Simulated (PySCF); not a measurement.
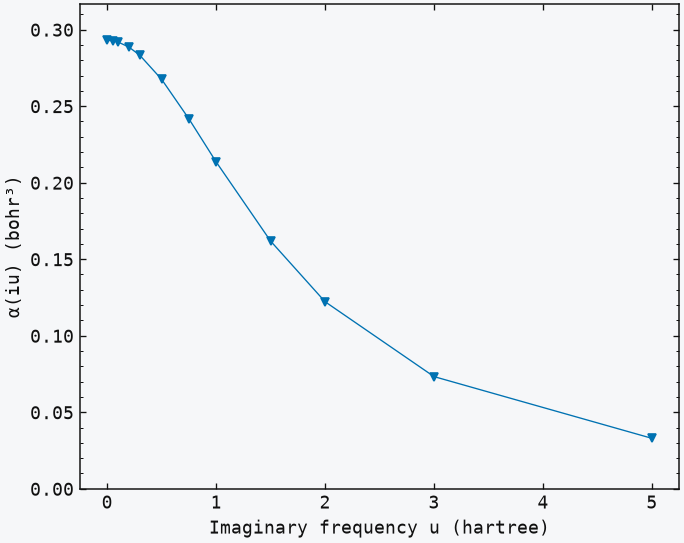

Dipole polarisability at imaginary frequency of He⁺ (1s). Coupled response at the r2SCAN0 level; PySCF, dyall-acv3z, non-relativistic, unrestricted single determinants, no spin-orbit coupling.

**Describe the response.**

The static dipole polarisability is 0.293 bohr³; α(iu) falls to half of it near u = 1.7 hartree. The Casimir–Polder integral gives C₆ = 0.109 hartree bohr⁶ for two such species.
